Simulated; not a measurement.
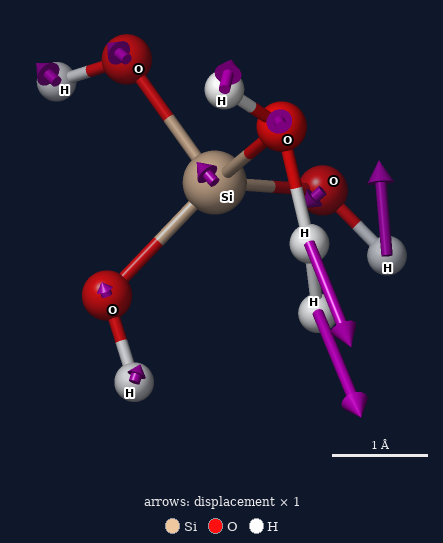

This is a relaxation of SiH6O4 (started from a transition state, displaced along its imaginary mode). The starting structure is drawn; purple arrows show the displacements, at their true length. The two geometries are superimposed by the best rigid fit.

A ball-and-stick model, seen from a free direction.

Method: RKS PBE0-D4/def2-TZVP.

Input
```yaml
crystal:
  periodic: [false, false, false]
  atoms:
    - {symbol: Si, position_ang: [-0.339193, 0.008955, 0.071370]}
    - {symbol: O, position_ang: [0.948597, 0.206919, 1.269494]}
    - {symbol: O, position_ang: [-0.226802, -1.217651, -1.017935]}
    - {symbol: O, position_ang: [-1.482290, -0.567275, 1.074526]}
    - {symbol: O, position_ang: [-0.857445, 1.462230, -0.457495]}
    - {symbol: H, position_ang: [1.468593, 0.356174, 0.119897]}
    - {symbol: H, position_ang: [1.448864, 0.493804, -0.717438]}
    - {symbol: H, position_ang: [1.107951, -0.530304, 1.876412]}
    - {symbol: H, position_ang: [0.364293, -1.118453, -1.775030]}
    - {symbol: H, position_ang: [-2.143092, -1.080926, 0.591974]}
    - {symbol: H, position_ang: [-0.289375, 1.986627, -1.035874]}
basis:
  gaussian: {orbitals: def2-TZVP}
hamiltonian: {xc: pbe0, dispersion: d4}
relax: {f_tol: 0.005, max_steps: 200}
```

Run as
```bash
dft run in.yaml --threads 8 --pin off --events-out ev --progress --plain --max-ram 19148MiB
```

**Atoms of which element are displaced furthest, and by how much?**

Hydrogen: up to 1.58 Å, against 0.38 Å for oxygen.

**Describe the change and its energy.**

H7 moves most after the best rigid fit: 1.58 Å. Largest moves by element: H 1.58 Å, O 0.38 Å, Si 0.32 Å. Some distances before and after: Si1–H7 2.014 → 3.873 Å, Si1–H6 1.841 → 3.323 Å, O2–H6 1.271 → 2.716 Å, Si1–O2 1.770 → 1.633 Å. Among the angles between lasting bonds that change: O3–Si1–O5 118.1° → 106.6°, O4–Si1–O5 107.0° → 115.8°, O2–Si1–O4 97.7° → 106.4°. Among other motions, groups turn about Si1–O5 by about 100°. After 25 accepted moves (27 points after the start) the energy has fallen by 1.961 eV. Largest force component: 1.6 eV/Å at the start, 0.0039 eV/Å at the end. The line search rejected the trial steps at points 8, 11 of the run, counted from 0. Cost: 40 s on 8 threads of Arm Neoverse V1 (shared host).
